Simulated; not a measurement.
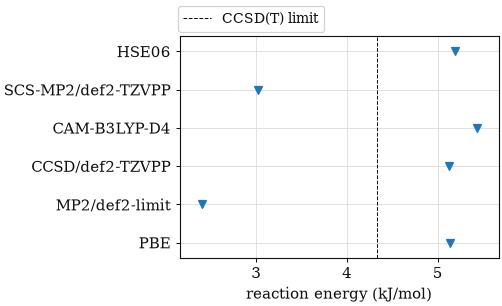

Electronic reaction energy of CH₆O₂Si (C[SiH](O)O) + BSiH₅S (BS[SiH3]) → CH₇BSSi (BS[SiH2]C) + SiH₄O₂ (O[SiH2]O) (SMILES in brackets) at several levels (functionals in def2-TZVPP unless a basis is named), isolated molecules at PBE0-D4 triple-zeta geometries, minima by their frequencies, no zero-point or thermal terms. The line is frozen-core CCSD(T) at the basis limit (MP2 extrapolated from triple and quadruple zeta, plus CCSD(T) less MP2 in a smaller set). No dispersion term is added to HSE06 and PBE. The distance of SCS-MP2/def2-TZVPP and CCSD/def2-TZVPP to the limit includes basis error.

Q: Which level comes closest to the line (CCSD(T) limit), and which misses most?

A: Closest CCSD/def2-TZVPP (5.1 kJ/mol) and PBE (5.1 kJ/mol), against 4.3 kJ/mol; farthest MP2/def2-limit (2.4 kJ/mol).

Q: What do zero-point energy and temperature add?

A: Zero-point change 1.6 kJ/mol; at 298.15 K and 1 bar the CCSD(T) limit plus thermal terms gives an enthalpy of reaction of 5.6 and a free energy of 7.4 kJ/mol (harmonic PBE0-D4 modes, ideal gas).

Note: one conformer of each flexible molecule.
